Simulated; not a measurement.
# CaH3C3: from a guess to a relaxed structure, part 2 of 4

The task: take a trial cell of CaH3C3 to zero force and stress.

DFT PBE, scalar-relativistic, plane waves, PAW. The steps go on from the part before.

### 4 A loose first relaxation

input.yaml

```yaml
crystal:
  lattice:
    - [4.45164512, 0.0, 0.0]
    - [0.0, 4.45164512, 0.0]
    - [0.0, 0.0, 4.45164512]
  atoms:
    - { symbol: Ca, position: [0.0, 0.0, 0.0] }
    - { symbol: H, position: [0.5, 0.0, 0.0] }
    - { symbol: H, position: [0.0, 0.5, 0.0] }
    - { symbol: H, position: [0.0, 0.0, 0.5] }
    - { symbol: C, position: [0.0, 0.5, 0.5] }
    - { symbol: C, position: [0.5, 0.0, 0.5] }
    - { symbol: C, position: [0.5, 0.5, 0.0] }
basis:
  ecutwfc: 420
kpoints:
  mp_grid: { grid: [4, 4, 4] }
hamiltonian:
  xc: pbe
scf:
  occupations: { method: gaussian, width: 0.1 }
  lower_state_search: "off"
output:
  forces: true
  stress: true
  eigenvalues: true
relax:
  adjacent_minimum: "off"
  f_tol: 0.04
  max_steps: 70
  cell: { stress_tol: 0.4 }
```

The run is started by

```
dft run input.yaml --threads 1 --pin off --max-ram 2048MiB --backend cpu --events-out ev --progress --plain --runs-dir out
```

The program printed:

```text
Warning: RAYON_NUM_THREADS=1 ignored (pool sized by the plan → 1); use --threads N
Engine: dft, aarch64-unknown-linux-gnu
Pseudopotentials: kind: paw
Pseudopotential: Ca, paw, valence charge 10, recommended cutoff 420 eV (normal), Ca.paw
Pseudopotential: H, paw, valence charge 1, recommended cutoff 420 eV (normal), H.paw
Pseudopotential: C, paw, valence charge 4, recommended cutoff 420 eV (normal), C.paw
Functional definition: PBE
  parameter kappa = 0.804
  parameter beta = 0.06672455060314922
  exchange = pbe_x(kappa = kappa, mu = beta*pi^2/3)
  correlation = pbe_c(beta = beta)
Crystal: 7 atoms, lattice volume = 88.219 Å³
Basis set: ecut = 420 eV, 1743 PW (Γ), exchange–correlation on 60×60×60 points (8 copies of the dense FFT grid, shifted against one another)
Bands: 20, of which v1, the nominal top of the filled ones, is band 13 counted from 1 (12 counted from 0)
Symmetry: 48 space group operations
Space group: Pm-3m (ITA 221), of the structure as read, at distance tolerance 4.5e-5 Å
k-points: 10 of 64
Non-local potential: Ca, projectors of the file, l = 0: 3, l = 1: 2, l = 2: 2
Non-local potential: H, projectors of the file, l = 0: 2, l = 1: 1
Non-local potential: C, projectors of the file, l = 0: 2, l = 1: 2, l = 2: 1
PAW form: soft (Blöchl's): semilocal exchange-correlation on the pseudo side does not see the compensation charge
PAW one-centre angular grid: Ca, 110 points (default); XC on 64 Gauss nodes
PAW one-centre angular grid: H, 110 points (default); XC on 64 Gauss nodes
PAW one-centre angular grid: C, 110 points (default); XC on 64 Gauss nodes
Initial density: superposition of atomic densities (neutral atoms: chi_scale 0, normalization atom), corrected by the library's trained network
Initial wavefunctions: pseudopotential atomic-orbital guess
Functional: x = pbe(κ = 0.804, μ = 0.2195149727645171), c = pbe(β = 0.06672455060314922)
SCF iter   1: F=—  HF=-2599.706060 eV  |F-HF|=—  |Δ(HF+E_count)|=         —  Δρ=4.69e-3  dr2=2.13e-2  ethr=1.77e-3  ⟨swp⟩=6.3  Hψ=960  notcnv=0
preconditioner: auto → Resta (q_TF=auto, 2.211 Å⁻¹)  ε∞=7.1  [insulator: Δε(μ)=0.119 eV  Ē_g=6.585 eV  σ=0.100 eV  W_gap=0.59  n_scr=18 (ndim 8)  ℏωp=16.3 eV  f_vac=0.000  D(μ)=5.61/eV (n_scr^D=56)  ε∞_Penn≈7.1]
SCF iter   2: F=—  HF=-2599.702527 eV  |F-HF|=—  |Δ(HF+E_count)|=   3.53e-3  Δρ=2.47e-3  dr2=6.49e-3  ethr=8.51e-5  ⟨swp⟩=1.4  Hψ=288  notcnv=0  defer=7
SCF iter   3: F=—  HF=-2599.701191 eV  |F-HF|=—  |Δ(HF+E_count)|=   1.34e-3  Δρ=3.60e-4  dr2=1.51e-4  ethr=2.60e-5  ⟨swp⟩=2.6  Hψ=306  notcnv=0  defer=7
SCF iter   4: F=—  HF=-2599.701173 eV  |F-HF|=—  |Δ(HF+E_count)|=   1.74e-5  Δρ=8.63e-5  dr2=6.72e-6  ethr=6.05e-7  ⟨swp⟩=2.2  Hψ=261  notcnv=0  defer=7
SCF iter   5: F=—  HF=-2599.701407 eV  |F-HF|=—  |Δ(HF+E_count)|=   2.33e-4  Δρ=1.27e-5  dr2=2.25e-7  ethr=2.69e-8  ⟨swp⟩=2.0  Hψ=306  notcnv=0  defer=7
SCF iter   6: F=-2599.701407 eV  HF=-2599.701407 eV  |F-HF|=1.44e-9  |Δ(HF+E_count)|=   7.42e-8  Δρ=2.21e-6  dr2=8.33e-9  ethr=4.00e-10  ⟨swp⟩=7.8  Hψ=801  notcnv=0
SCF 1 converged in 6 iterations: F = -2599.701407 eV  dr2 = 8.33e-9
relax step   1: F+E_penalty+E_count = -2599.70140673 eV  Δ(F+E_penalty+E_count) = +0.000e0 eV  max|allowed force component| = 2.408e-29 eV/Å  Δτ_max = 0.0000 Å  P = -15.418 GPa  Ω = 88.219 Å³  (6 SCF iters, dr2 threshold 1.00e-7 eV, accepted)
Crystal: 7 atoms, lattice volume = 75.936 Å³
Basis set: ecut = 420 eV, 1503 PW (Γ), exchange–correlation on 60×60×60 points (8 copies of the dense FFT grid, shifted against one another)
Initial density: handed on by an earlier stage of this run
Initial wavefunctions: those handed on with the density
iter 1 solved again at ethr=6.28e-4 eV; its pass at ethr=3.10e-3 eV (dr2=1.57e-1 eV) is discarded
SCF iter   1: F=—  HF=-2600.932655 eV  |F-HF|=—  |Δ(HF+E_count)|=         —  Δρ=1.04e-2  dr2=1.57e-1  ethr=6.28e-4  ⟨swp⟩=1.0  Hψ=1180  notcnv=0
preconditioner: auto → Kerker (q_TF=auto, 2.267 Å⁻¹)  [metal: Δε(μ)=0.099 eV  Ē_g=7.074 eV  σ=0.100 eV  W_gap=0.48  n_scr=18 (ndim 8)  ℏωp=17.6 eV  f_vac=0.000  D(μ)=3.49/eV (n_scr^D=26)]
SCF iter   2: F=—  HF=-2600.903121 eV  |F-HF|=—  |Δ(HF+E_count)|=   2.95e-2  Δρ=5.91e-3  dr2=6.15e-2  ethr=6.27e-4  ⟨swp⟩=1.9  Hψ=230  notcnv=0
SCF iter   3: F=—  HF=-2600.883410 eV  |F-HF|=—  |Δ(HF+E_count)|=   1.97e-2  Δρ=1.42e-3  dr2=2.59e-3  ethr=2.46e-4  ⟨swp⟩=2.1  Hψ=306  notcnv=0
SCF iter   4: F=—  HF=-2600.883001 eV  |F-HF|=—  |Δ(HF+E_count)|=   4.09e-4  Δρ=4.40e-4  dr2=1.86e-4  ethr=1.04e-5  ⟨swp⟩=1.9  Hψ=290  notcnv=0
SCF iter   5: F=—  HF=-2600.883234 eV  |F-HF|=—  |Δ(HF+E_count)|=   2.33e-4  Δρ=7.97e-5  dr2=4.52e-6  ethr=7.45e-7  ⟨swp⟩=2.8  Hψ=274  notcnv=0
SCF iter   6: F=-2600.883244 eV  HF=-2600.883243 eV  |F-HF|=2.82e-7  |Δ(HF+E_count)|=   9.08e-6  Δρ=1.51e-5  dr2=1.98e-7  ethr=2.80e-9  ⟨swp⟩=6.1  Hψ=890  notcnv=0
SCF 2 converged in 6 iterations: F = -2600.883244 eV  dr2 = 1.98e-7
relax step   2: F+E_penalty+E_count = -2600.88324369 eV  Δ(F+E_penalty+E_count) = -1.182e0 eV  max|allowed force component| = 6.128e-31 eV/Å  Δτ_max = 0.0000 Å  P = -14.694 GPa  Ω = 75.936 Å³  energy of the carried Pulay correction = +1.603e-2 eV  (6 SCF iters, dr2 threshold 7.00e-7 eV, accepted)
Crystal: 7 atoms, lattice volume = 64.849 Å³
Basis set: ecut = 420 eV, 1309 PW (Γ), exchange–correlation on 60×60×60 points (8 copies of the dense FFT grid, shifted against one another)
iter 1 solved again at ethr=5.72e-4 eV; its pass at ethr=3.10e-3 eV (dr2=1.43e-1 eV) is discarded
SCF iter   1: F=—  HF=-2601.847322 eV  |F-HF|=—  |Δ(HF+E_count)|=         —  Δρ=1.02e-2  dr2=1.43e-1  ethr=5.72e-4  ⟨swp⟩=1.0  Hψ=1182  notcnv=0
preconditioner: auto → Kerker (q_TF=auto, 2.328 Å⁻¹)  [metal: Δε(μ)=0.046 eV  Ē_g=11.891 eV  σ=0.100 eV  W_gap=0.25  n_scr=18 (ndim 8)  ℏωp=22.1 eV  f_vac=0.000  D(μ)=4.05/eV (n_scr^D=32)]
SCF iter   2: F=—  HF=-2601.820496 eV  |F-HF|=—  |Δ(HF+E_count)|=   2.68e-2  Δρ=5.72e-3  dr2=5.43e-2  ethr=5.72e-4  ⟨swp⟩=2.0  Hψ=233  notcnv=0
preconditioner: auto → Resta (q_TF=auto, 2.328 Å⁻¹)  ε∞=4.5  [insulator: Δε(μ)=0.114 eV  Ē_g=11.860 eV  σ=0.100 eV  W_gap=0.58  n_scr=18 (ndim 8)  ℏωp=22.1 eV  f_vac=0.000  D(μ)=3.82/eV (n_scr^D=32)  ε∞_Penn≈4.5]
SCF iter   3: F=—  HF=-2601.803363 eV  |F-HF|=—  |Δ(HF+E_count)|=   1.71e-2  Δρ=1.27e-3  dr2=1.46e-3  ethr=2.17e-4  ⟨swp⟩=2.3  Hψ=309  notcnv=0
SCF iter   4: F=—  HF=-2601.803212 eV  |F-HF|=—  |Δ(HF+E_count)|=   1.52e-4  Δρ=3.31e-4  dr2=5.37e-5  ethr=5.83e-6  ⟨swp⟩=2.6  Hψ=319  notcnv=0
SCF iter   5: F=—  HF=-2601.803145 eV  |F-HF|=—  |Δ(HF+E_count)|=   6.65e-5  Δρ=4.83e-5  dr2=1.31e-6  ethr=2.15e-7  ⟨swp⟩=2.6  Hψ=300  notcnv=0
SCF iter   6: F=-2601.803147 eV  HF=-2601.803147 eV  |F-HF|=2.69e-9  |Δ(HF+E_count)|=   1.72e-6  Δρ=7.30e-6  dr2=4.93e-8  ethr=2.80e-9  ⟨swp⟩=5.5  Hψ=848  notcnv=0
SCF 3 converged in 6 iterations: F = -2601.803147 eV  dr2 = 4.93e-8
relax step   3: F+E_penalty+E_count = -2601.80314677 eV  Δ(F+E_penalty+E_count) = -9.199e-1 eV  max|allowed force component| = 6.085e-30 eV/Å  Δτ_max = 0.0000 Å  P = -10.757 GPa  Ω = 64.849 Å³  energy of the carried Pulay correction = +3.271e-2 eV  (6 SCF iters, dr2 threshold 7.00e-7 eV, accepted)
Crystal: 7 atoms, lattice volume = 54.898 Å³
Basis set: ecut = 420 eV, 1045 PW (Γ), exchange–correlation on 60×60×60 points (8 copies of the dense FFT grid, shifted against one another)
iter 1 solved again at ethr=7.61e-4 eV; its pass at ethr=3.10e-3 eV (dr2=1.90e-1 eV) is discarded
SCF iter   1: F=—  HF=-2602.292685 eV  |F-HF|=—  |Δ(HF+E_count)|=         —  Δρ=1.35e-2  dr2=1.91e-1  ethr=7.61e-4  ⟨swp⟩=1.0  Hψ=1226  notcnv=0
preconditioner: auto → Resta (q_TF=auto, 2.393 Å⁻¹)  ε∞=4.7  [insulator: Δε(μ)=0.101 eV  Ē_g=12.528 eV  σ=0.100 eV  W_gap=0.51  n_scr=18 (ndim 8)  ℏωp=24.0 eV  f_vac=0.000  D(μ)=3.29/eV (n_scr^D=26)  ε∞_Penn≈4.7]
SCF iter   2: F=—  HF=-2602.245705 eV  |F-HF|=—  |Δ(HF+E_count)|=   4.70e-2  Δρ=6.41e-3  dr2=4.72e-2  ethr=7.61e-4  ⟨swp⟩=2.0  Hψ=254  notcnv=0
preconditioner: auto → Kerker (q_TF=auto, 2.393 Å⁻¹)  [metal: Δε(μ)=0.057 eV  Ē_g=12.485 eV  σ=0.100 eV  W_gap=0.30  n_scr=18 (ndim 8)  ℏωp=24.0 eV  f_vac=0.000  D(μ)=4.00/eV (n_scr^D=32)]
SCF iter   3: F=—  HF=-2602.230194 eV  |F-HF|=—  |Δ(HF+E_count)|=   1.55e-2  Δρ=1.37e-3  dr2=1.14e-3  ethr=1.89e-4  ⟨swp⟩=2.3  Hψ=304  notcnv=0
SCF iter   4: F=—  HF=-2602.230129 eV  |F-HF|=—  |Δ(HF+E_count)|=   6.50e-5  Δρ=4.16e-4  dr2=7.47e-5  ethr=4.55e-6  ⟨swp⟩=2.0  Hψ=314  notcnv=0
SCF iter   5: F=—  HF=-2602.230099 eV  |F-HF|=—  |Δ(HF+E_count)|=   2.98e-5  Δρ=6.46e-5  dr2=1.71e-6  ethr=2.99e-7  ⟨swp⟩=2.3  Hψ=262  notcnv=0
SCF iter   6: F=-2602.230102 eV  HF=-2602.230102 eV  |F-HF|=5.10e-8  |Δ(HF+E_count)|=   2.55e-6  Δρ=1.05e-5  dr2=5.55e-8  ethr=2.80e-9  ⟨swp⟩=5.7  Hψ=846  notcnv=0
SCF 4 converged in 6 iterations: F = -2602.230102 eV  dr2 = 5.55e-8
relax step   4: F+E_penalty+E_count = -2602.23010168 eV  Δ(F+E_penalty+E_count) = -4.270e-1 eV  max|allowed force component| = 1.381e-30 eV/Å  Δτ_max = 0.0000 Å  P = -0.897 GPa  Ω = 54.898 Å³  energy of the carried Pulay correction = +4.989e-2 eV  (6 SCF iters, dr2 threshold 7.00e-7 eV, accepted)
Crystal: 7 atoms, lattice volume = 54.312 Å³
iter 1 solved again at ethr=3.15e-6 eV; its pass at ethr=3.10e-3 eV (dr2=7.88e-4 eV) is discarded
SCF iter   1: F=—  HF=-2602.233130 eV  |F-HF|=—  |Δ(HF+E_count)|=         —  Δρ=8.22e-4  dr2=7.67e-4  ethr=3.15e-6  ⟨swp⟩=2.4  Hψ=1112  notcnv=0
preconditioner: auto → Resta (q_TF=auto, 2.397 Å⁻¹)  ε∞=4.7  [insulator: Δε(μ)=0.287 eV  Ē_g=12.581 eV  σ=0.100 eV  W_gap=0.53  n_scr=18 (ndim 8)  ℏωp=24.2 eV  f_vac=0.000  D(μ)=4.39/eV (n_scr^D=56)  ε∞_Penn≈4.7]
SCF iter   2: F=—  HF=-2602.232948 eV  |F-HF|=—  |Δ(HF+E_count)|=   1.83e-4  Δρ=3.94e-4  dr2=1.95e-4  ethr=3.07e-6  ⟨swp⟩=1.0  Hψ=200  notcnv=0
SCF iter   3: F=—  HF=-2602.232815 eV  |F-HF|=—  |Δ(HF+E_count)|=   1.32e-4  Δρ=8.80e-5  dr2=3.89e-6  ethr=7.82e-7  ⟨swp⟩=2.4  Hψ=274  notcnv=0
iter 4 did not close the SCF: its close was put off for the readings that it lacked (scf_convergence_deferred on its scf_iter line)
SCF iter   4: F=-2602.232816 eV  HF=-2602.232816 eV  |F-HF|=1.26e-7  |Δ(HF+E_count)|=   5.62e-7  Δρ=2.24e-5  dr2=1.70e-7  ethr=1.56e-8  ⟨swp⟩=2.6  Hψ=291  notcnv=0
iter 5 did not close the SCF: its close was put off for the readings that it lacked (scf_convergence_deferred on its scf_iter line)
SCF iter   5: F=-2602.232816 eV  HF=-2602.232816 eV  |F-HF|=4.08e-9  |Δ(HF+E_count)|=   1.43e-7  Δρ=2.74e-6  dr2=2.87e-9  ethr=6.79e-10  ⟨swp⟩=2.2  Hψ=271  notcnv=0
SCF iter   6: F=-2602.232816 eV  HF=-2602.232816 eV  |F-HF|=6.59e-11  |Δ(HF+E_count)|=   4.44e-9  Δρ=3.46e-7  dr2=4.99e-11  ethr=1.15e-11  ⟨swp⟩=1.0  Hψ=518  notcnv=0
SCF 5 converged in 6 iterations: F = -2602.232816 eV  dr2 = 4.99e-11
relax step   5: F+E_penalty+E_count = -2602.23281609 eV  Δ(F+E_penalty+E_count) = -2.714e-3 eV  max|allowed force component| = 4.043e-30 eV/Å  Δτ_max = 0.0000 Å  P = +0.012 GPa  Ω = 54.312 Å³  energy of the carried Pulay correction = +5.097e-2 eV  (6 SCF iters, dr2 threshold 7.00e-7 eV, accepted)
Basis set: ecut = 420 eV, 1045 PW (Γ), exchange–correlation on 54×54×54 points (8 copies of the dense FFT grid, shifted against one another)
Initial wavefunctions: pseudopotential atomic-orbital guess (no wavefunctions were taken with the density)
iter 1 solved again at ethr=1.21e-6 eV; its pass at ethr=3.10e-3 eV (dr2=3.02e-4 eV) is discarded
SCF iter   1: F=—  HF=-2602.219390 eV  |F-HF|=—  |Δ(HF+E_count)|=         —  Δρ=6.83e-4  dr2=2.81e-5  ethr=1.21e-6  ⟨swp⟩=2.8  Hψ=1473  notcnv=0
preconditioner: auto → Resta (q_TF=auto, 2.397 Å⁻¹)  ε∞=4.7  [insulator: Δε(μ)=0.284 eV  Ē_g=12.578 eV  σ=0.100 eV  W_gap=0.55  n_scr=18 (ndim 8)  ℏωp=24.2 eV  f_vac=0.000  D(μ)=4.43/eV (n_scr^D=56)  ε∞_Penn≈4.7]
SCF iter   2: F=—  HF=-2602.219465 eV  |F-HF|=—  |Δ(HF+E_count)|=   7.58e-5  Δρ=3.61e-4  dr2=7.45e-6  ethr=1.13e-7  ⟨swp⟩=2.9  Hψ=354  notcnv=0
SCF iter   3: F=—  HF=-2602.219513 eV  |F-HF|=—  |Δ(HF+E_count)|=   4.74e-5  Δρ=1.61e-5  dr2=2.62e-8  ethr=2.98e-8  ⟨swp⟩=2.0  Hψ=287  notcnv=0
SCF iter   4: F=—  HF=-2602.219511 eV  |F-HF|=—  |Δ(HF+E_count)|=   1.32e-6  Δρ=2.98e-6  dr2=1.97e-9  ethr=1.05e-10  ⟨swp⟩=2.1  Hψ=302  notcnv=0
iter 5 did not close the SCF: its close was put off for the readings that it lacked (scf_convergence_deferred on its scf_iter line)
SCF iter   5: F=-2602.219511 eV  HF=-2602.219511 eV  |F-HF|=1.64e-11  |Δ(HF+E_count)|=   1.39e-9  Δρ=3.68e-7  dr2=6.37e-11  ethr=7.87e-12  ⟨swp⟩=3.0  Hψ=318  notcnv=0
SCF iter   6: F=-2602.219511 eV  HF=-2602.219511 eV  |F-HF|=4.55e-13  |Δ(HF+E_count)|=  6.37e-12  Δρ=4.77e-8  dr2=8.98e-13  ethr=1.00e-12  ⟨swp⟩=1.9  Hψ=461  notcnv=0
SCF 6 converged in 6 iterations: F = -2602.219511 eV  dr2 = 8.98e-13
relax step   6: F+E_penalty+E_count = -2602.21951141 eV  Δ(F+E_penalty+E_count) = +1.330e-2 eV  max|allowed force component| = 5.038e-30 eV/Å  Δτ_max = 0.0000 Å  P = -0.312 GPa  Ω = 54.312 Å³  stress off target by 3.12e-1 GPa  SCF on the basis re-selected at this cell (its energy is not comparable with the rows above)  (6 SCF iters)
basis re-selected at this cell: Δ(F+E_penalty+E_count) = +1.330e-2 eV, ΔP = -0.324 GPa vs the last step (what re-selecting the basis moved, of the pressure what is left beyond the Pulay correction that the steps carried, after the strain that the cell walked since its last selection, with what the two solves' SCF thresholds leave and, on support functions, any second-order correction that the steps lacked; it is no measure of the basis error at this ecutwfc). The dense FFT grid was sized anew with the basis: this SCF ran on 27×27×27 points, the steps before it on 30×30×30, so part of this shift can come from that change (see relax.cell in the input reference). This SCF's stress stands 3.12e-1 GPa from its target on what of the cell is left free (relax.cell.stress_tol is 4.00e-1 GPa) and its largest allowed force component is 5.04e-30 eV/Å (relax.f_tol is 4.00e-2 eV/Å): within both
SCF converged after 6 iterations
Free energy (F): -2602.219511 eV
Harris-Foulkes:  -2602.219511 eV  (|F-HF|=4.55e-13)
Internal energy: -2602.197374 eV  (E = F + TS)
E sigma→0 (E₀):  -2602.208443 eV
Entropy (-TS):   -0.022138 eV (-3.163 meV/atom)
Fermi energy:    7.704237 eV
--- Per-component energies (eV) ---
  E_band       = -99.069540
  E_kinetic    = 552.029481
  E_local      = -859.240663  (includes V_loc(G=0)·N_el)
  E_nonlocal   = 152.887470
  E_hartree    = 255.169048
  E_xc         = -301.519376
  E_vxc        = -375.892069  (∫ρ·V_xc dr)
  E_paw        = -1151.950033  (= ΣΔE_a)
  E_vpaw       = -79.188842  (= ΣTr[D̂ρ^β])
  E_aug_tail   = -0.003002  (compensation charges beyond the density's cutoff)
  E_ewald      = -1249.570297
  E_smearing   = -0.022138  (= −TS)
  E_closure    = -0.000000  (closes the sum)
  Σ components = -2602.219511   (vs F -2602.219511, Δ=0.00e0)
--- Forces (eV/Å), atoms counted from 1 ---
  atom   1  Ca     0.00000000     0.00000000    -0.00000000
  atom   2  H     -0.00000000     0.00000000    -0.00000000
  atom   3  H     -0.00000000     0.00000000     0.00000000
  atom   4  H     -0.00000000    -0.00000000     0.00000000
  atom   5  C     -0.00000000    -0.00000000    -0.00000000
  atom   6  C      0.00000000     0.00000000    -0.00000000
  atom   7  C     -0.00000000    -0.00000000     0.00000000
  max |Σ_I F_I| component: 4.14e-30 eV/Å
--- Stress (GPa, compression-positive) ---
       -0.312021       0.000000       0.000000
        0.000000      -0.312021      -0.000000
        0.000000      -0.000000      -0.312021
  P = ⅓ Tr σ = -0.3120 GPa (-3.120 kbar)
--- Band table (eV; the first three rows and the last of 10) ---
  k-point 0: bands = ["-31.2904", "-12.4693", "-12.4693", "-12.4693", "-5.7622", "-0.8319", "-0.8319", "4.6850", "4.6850", "4.6850", "6.3746", "6.3746", "8.0492", "8.0492", "8.0492", "8.4144", "10.6834", "10.6834", "10.6834", "13.0626"]
  k-point 1: bands = ["-31.2814", "-12.6898", "-12.4556", "-12.4556", "-5.1154", "-1.6945", "-0.3512", "3.8691", "4.8254", "4.8254", "4.9223", "6.6854", "7.4295", "7.4295", "9.6072", "10.2389", "10.2389", "10.5024", "10.7979", "13.1973"]
  k-point 2: bands = ["-31.2723", "-12.8935", "-12.4419", "-12.4419", "-3.5538", "-3.5110", "0.6231", "1.9680", "4.9756", "4.9756", "5.7055", "6.8684", "6.9680", "6.9680", "9.8136", "9.8136", "10.0240", "10.6460", "12.5888", "13.3422"]
  k-point 9: bands = ["-31.2374", "-12.7726", "-12.7726", "-12.7726", "-1.5645", "-1.5645", "-1.5645", "1.7174", "1.7174", "1.7174", "3.1595", "10.4558", "10.4558", "10.4558", "11.0379", "11.0379", "13.5959", "13.5959", "14.1303", "14.3821"]
--- Relaxed structure (5 steps of the walk, 5 accepted, 1 SCFs on fresh bases) ---
  F+E_penalty+E_count = -2602.21951141 eV   max|allowed force component| = 5.038e-30 eV/Å   (the final SCF, on the basis selected at the relaxed cell)
  cell:  # Å, volume = 54.3122 Å³
    - [3.7870345015154863, 4.0725393615688416e-33, 4.49383653690355e-34]
    - [5.099701998575367e-33, 3.7870345015154867, -2.5679065925163143e-34]
    - [4.49383653690355e-34, -2.5679065925163143e-34, 3.7870345015154863]
  atoms:
    - { symbol: Ca, position: [-6.098069452777602e-34, 5.6654361470067e-35, 1.2463959523416267e-34] }
    - { symbol: H, position: [0.49999999999999994, 8.549658185485242e-35, 3.8112934079877563e-35] }
    - { symbol: H, position: [4.285129885737247e-34, 0.5, -4.841372707442553e-35] }
    - { symbol: H, position: [1.9777522549558897e-34, -5.87145200689886e-35, 0.49999999999999994] }
    - { symbol: C, position: [4.861974293431701e-34, 0.5, 0.49999999999999994] }
    - { symbol: C, position: [0.49999999999999994, -1.957150668966471e-34, 0.49999999999999994] }
    - { symbol: C, position: [0.49999999999999994, 0.5, 2.0601585988999082e-36] }
```

Wall time 7.9 s (1 thread of Arm Neoverse V1, shared host); peak memory 0.31 GiB.

Relaxation path:

| step | E - E(step 1) (eV/cell) | largest force component (eV/Å) | pressure (GPa) | volume (Å³) |
| --- | --- | --- | --- | --- |
| 1 | 0.0000 | 0.0000 | -15.42 | 88.22 |
| 2 | -1.1818 | 0.0000 | -14.69 | 75.94 |
| 3 | -2.1017 | 0.0000 | -10.76 | 64.85 |
| 4 | -2.5287 | 0.0000 | -0.90 | 54.90 |
| 5 | -2.5314 | 0.0000 | 0.01 | 54.31 |
| 6 | -2.5181 | 0.0000 | -0.31 | 54.31 |

Step 1 is the start. Step 6 repeats the geometry before it on a plane-wave basis chosen anew for that cell, so its energy need not be comparable with the rows above.

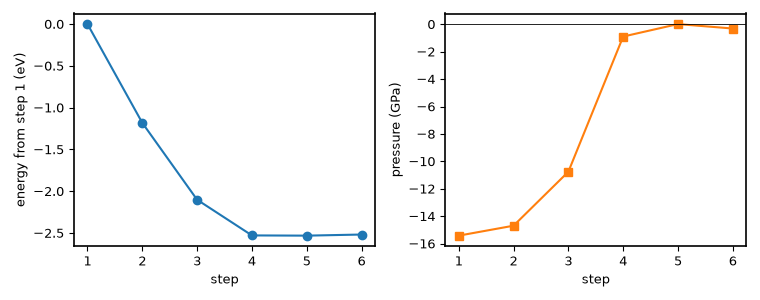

Energy and pressure along the relaxation.

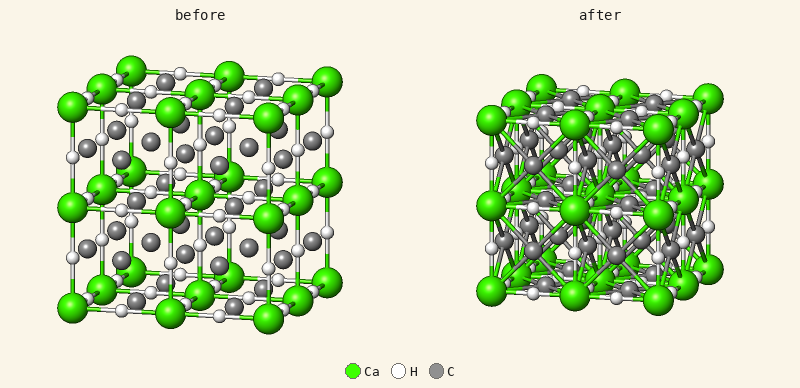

Before and after, at one scale.

|  | before | after | change |
| --- | --- | --- | --- |
| a (Å) | 4.452 | 3.787 | -14.9 % |
| b (Å) | 4.452 | 3.787 | -14.9 % |
| c (Å) | 4.452 | 3.787 | -14.9 % |
| volume (Å³/atom) | 12.60 | 7.76 | -38.4 % |
| shortest distance (Å) | 2.226 | 1.894 | -14.9 % |
| space group (0.01 Å) | Pm-3m | Pm-3m | same |

The run keeps the 48 symmetry operations of the start, so it could not have lowered the symmetry.

(Part 2 of 4 ends here.)
